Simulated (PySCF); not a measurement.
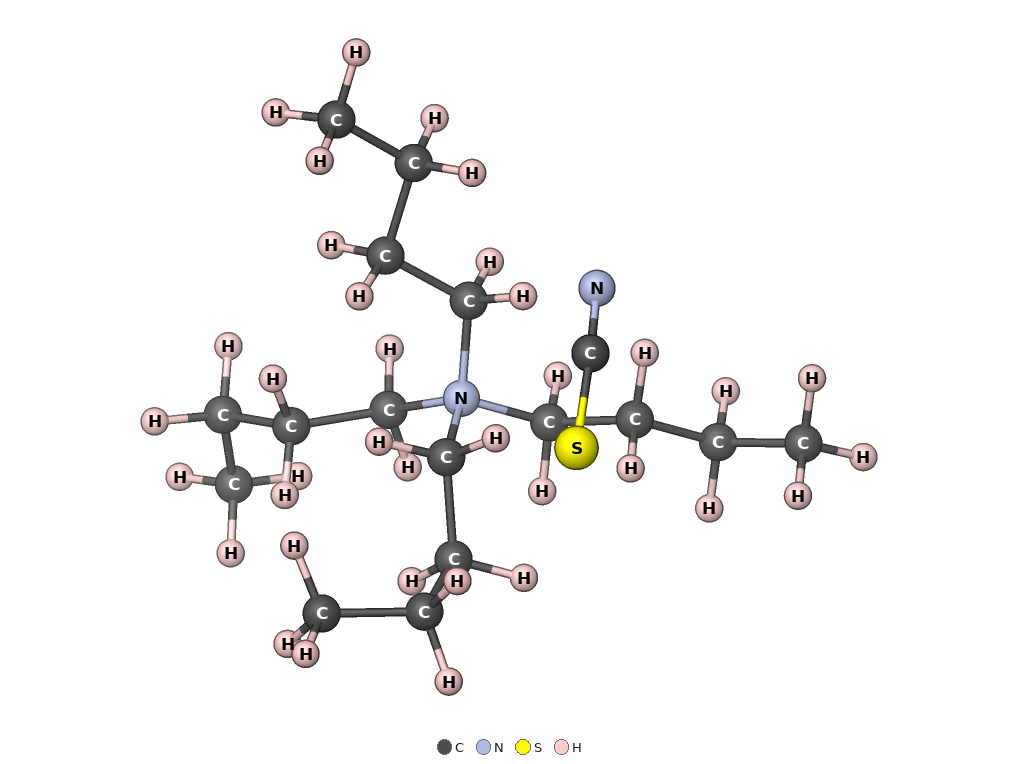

The geometry was computed by an optimisation with GFN2-xTB. No frequency run is at hand to confirm it as a minimum. Properties computed with CAM-B3LYP/6-31G*, gas phase (PySCF 2.14.0). Excitations: vertical, Tamm–Dancoff approximation.

Estimate the LUMO energy (Kohn–Sham orbital).

Answer. 2.34 eV.

What is the mean static polarisability?

Answer. 202.0 bohr³.

Estimate the dipole moment.

Answer. 12.60 D.

Give the HOMO energy (Kohn–Sham orbital) at this level.

Answer. −6.02 eV.

The PySCF run behind this (56 atoms in its input) took 2 min of wall time on 2 threads of Arm Neoverse V2, with a peak memory of 1.5 GiB. The host was shared with other jobs, which can slow a run.
